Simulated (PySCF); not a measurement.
**NMR shielding calculation of C7H14Si**

C7H14Si, computed with GIAO PBE0/pcSseg-1 NMR shielding, non-relativistic, gas phase (PySCF 2.14.0).

The geometry comes from this level: GFN2-xTB. It belongs to a series of runs on one base structure; here: H on Si replaced by tBu. Figures and captions count atoms from 1; the log counts them from 0 in places.

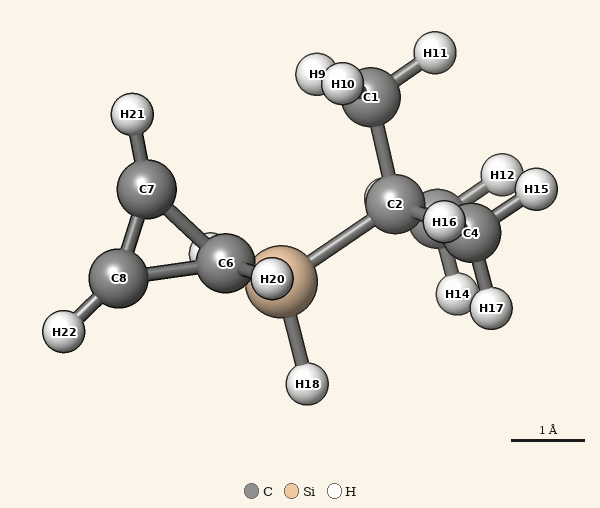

The input geometry (ball-and-stick view, seen at a tilt; atoms are numbered from 1 in the order of the input).

Input file:
```
{"job": {"kind": "nmr", "xc": "PBE0", "basis": "pcSseg-1"}, "charge": 0, "multiplicity": 1}
C     -0.907340    -0.661393     1.315898
C     -0.983365     0.246901     0.087759
C     -2.347327     0.062014    -0.576287
C     -0.850235     1.701245     0.540890
Si     0.406448    -0.198466    -1.158922
C      2.105479    -0.016971    -0.357354
C      2.801875    -1.188642     0.301841
C      3.288651    -0.826907    -0.839766
H     -1.002374    -1.707126     1.029483
H      0.040212    -0.532121     1.834666
H     -1.710896    -0.427556     2.015083
H     -3.149564     0.304743     0.121005
H     -2.481476    -0.966323    -0.905295
H     -2.445025     0.710487    -1.444123
H     -1.647239     1.957875     1.239324
H      0.101816     1.867255     1.040727
H     -0.913796     2.378767    -0.308340
H      0.307502     0.691951    -2.324744
H      0.238988    -1.592128    -1.592768
H      2.341565     0.968609     0.049657
H      2.802646    -1.819196     1.156090
H      3.993045    -0.933635    -1.626457
```

The first line tells a small driver script what to run in PySCF; the rest is the geometry in Å.

Launch command:
```bash
OMP_NUM_THREADS=1 python <driver script> task.json out
```

Log:
```
coarse grid: 17912 points
cycle   1  E = -563.9441058059  dE =  8.170e-01  |g| = 4.849e-01  |ddm| = 4.018e+00
cycle   2  E = -563.9251793219  dE =  1.893e-02  |g| = 5.631e-01  |ddm| = 1.001e+00
cycle   3  E = -564.0086177361  dE = -8.344e-02  |g| = 5.593e-02  |ddm| = 5.798e-01
cycle   4  E = -564.0091739170  dE = -5.562e-04  |g| = 2.897e-02  |ddm| = 7.658e-02
cycle   5  E = -564.0093623954  dE = -1.885e-04  |g| = 8.185e-03  |ddm| = 3.073e-02
cycle   6  E = -564.0093754237  dE = -1.303e-05  |g| = 3.878e-03  |ddm| = 8.956e-03
cycle   7  E = -564.0093791013  dE = -3.678e-06  |g| = 4.374e-04  |ddm| = 3.291e-03
final grid: 165592 points
cycle   8  E = -564.0593979904  dE = -5.181e-05  |g| = 9.614e-03  |ddm| = 3.670e-02
cycle   9  E = -564.0593878658  dE =  1.012e-05  |g| = 1.153e-02  |ddm| = 1.984e-02
cycle  10  E = -564.0594223582  dE = -3.449e-05  |g| = 9.751e-04  |ddm| = 1.089e-02
cycle  11  E = -564.0594225572  dE = -1.990e-07  |g| = 3.717e-04  |ddm| = 1.211e-03
cycle  12  E = -564.0594225864  dE = -2.917e-08  |g| = 1.383e-04  |ddm| = 3.650e-04
cycle  13  E = -564.0594225908  dE = -4.434e-09  |g| = 3.780e-05  |ddm| = 1.330e-04
cycle  14  E = -564.0594225911  dE = -3.399e-10  |g| = 5.974e-06  |ddm| = 4.077e-05
```

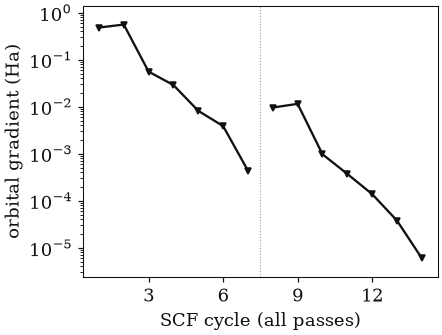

Convergence of the self-consistent field: orbital gradient against the SCF cycle. The dotted line marks the change from a coarse to the final integration grid. The first 7 cycles use a coarse grid, the final grid takes over at cycle 8, and the field converges after 14 cycles in all.

```
converged SCF energy = -564.0594225911

GIAO shielding tensors (ppm)
atom      isotropic    diamagn.    paramagn.     s11        s22        s33       span
  0 C      157.310     249.709     -92.399    141.606    144.909    185.416     43.810
  1 C      165.569     247.372     -81.803    162.052    165.857    168.800      6.748
  2 C      156.543     247.538     -90.995    139.355    143.302    186.973     47.618
  3 C      157.505     248.977     -91.472    142.169    144.894    185.454     43.285
  4 Si     363.040     881.275    -518.235    317.814    356.336    414.971     97.157
  5 C      185.211     239.455     -54.244    138.458    158.824    258.351    119.893
  6 C       65.541     253.316    -187.775    -83.907    100.301    180.228    264.135
  7 C       67.158     261.820    -194.663    -82.945    101.938    182.480    265.425
  8 H       30.577      32.598      -2.020     26.936     27.943     36.853      9.917
  9 H       30.134      33.466      -3.332     25.367     28.975     36.060     10.693
 10 H       30.849      32.348      -1.500     27.231     28.538     36.777      9.545
 11 H       30.877      30.919      -0.042     27.335     28.249     37.048      9.713
 12 H       30.602      30.864      -0.262     26.424     28.312     37.070     10.646
 13 H       30.600      30.771      -0.171     26.319     28.292     37.189     10.870
 14 H       30.845      31.820      -0.975     27.424     28.285     36.826      9.402
 15 H       30.346      32.334      -1.988     25.913     29.307     35.819      9.906
 16 H       30.547      31.678      -1.130     26.471     28.033     37.138     10.667
 17 H       27.486      31.082      -3.596     23.739     26.698     32.021      8.282
 18 H       28.403      31.448      -3.046     25.140     27.450     32.618      7.479
 19 H       30.944      30.082       0.862     23.594     28.988     40.249     16.655
 20 H       24.315      31.987      -7.672     20.686     25.091     27.168      6.482
 21 H       24.379      33.552      -9.173     20.929     25.265     26.944      6.015
```

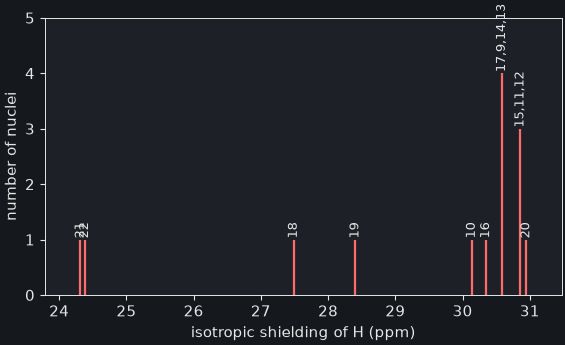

Isotropic shieldings of the hydrogen nuclei in this fixed geometry, labelled by atom number; shielding grows to the right, so chemical shift grows to the left. The least shielded is H21 (24.3 ppm), the most shielded H20 (30.9 ppm).

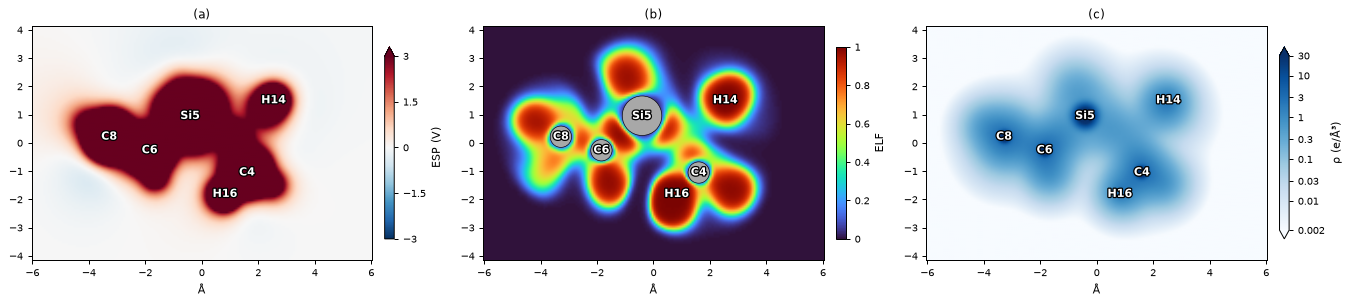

(a) electrostatic potential; (b) ELF; (c) electron density on the plane of atoms Si5, C6 and C8. Grey discs, where drawn, cover atomic cores. Atoms in the plane: C, Si and H. C–H (1.09 Å): ρ at the midpoint is about 2 e/Å³; the ELF climbs to about 1 towards the hydrogen, as it does in any bond to H (a covalent bond by its length).

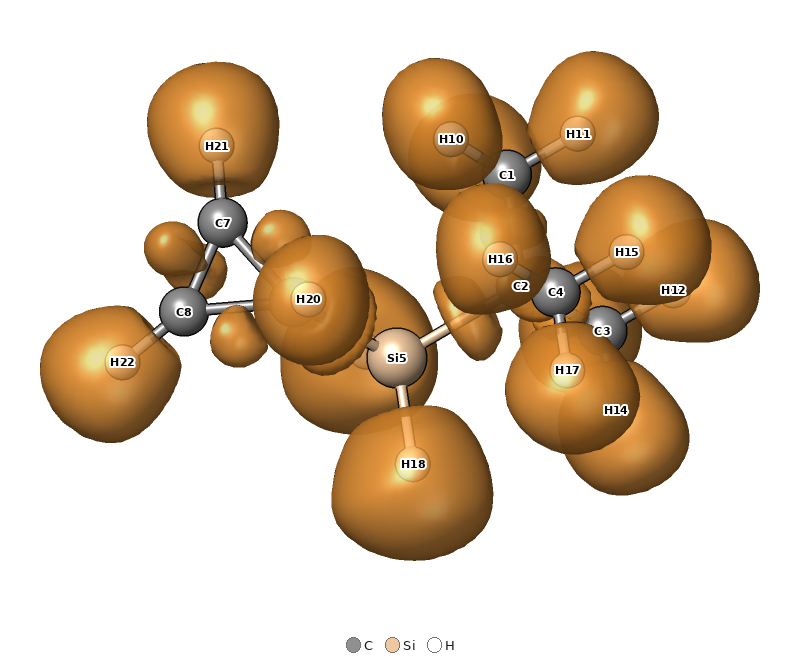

Isosurface of the ELF at 0.8 (orange), seen at a tilt. Only the valence region is drawn (cores and ρ < 0.01 e/Å³ removed). The ELF exceeds this value in six regions between bonded C–C atoms (shared pairs), two regions between bonded C–Si atoms (shared pairs) and 14 regions around hydrogen nuclei. Profiles from the grid: C–C (1.29 Å): the ELF peaks at about 0.85 between the atoms; a double or triple bond. C–Si (1.89 Å): the ELF peaks at about 0.95 between the atoms, which marks localised, shared-pair bonding.

Results in brief:

| quantity | value |
| --- | --- |
| outcome | converged |
| total energy | −564.059423 hartree |
| HOMO | −6.72 eV |
| LUMO | −0.20 eV |
| dipole moment | 0.88 D |
| isotropic shielding, C | 65.5 to 185.2 ppm |
| isotropic shielding, Si | 363.0 ppm |
| isotropic shielding, H | 24.3 to 30.9 ppm |
| hardware | 1 CPU thread, shared host |
| wall time | 51 s |
| peak memory | 1 GiB |

Hardware: one thread of Arm Neoverse V2. The machine was shared with other jobs.
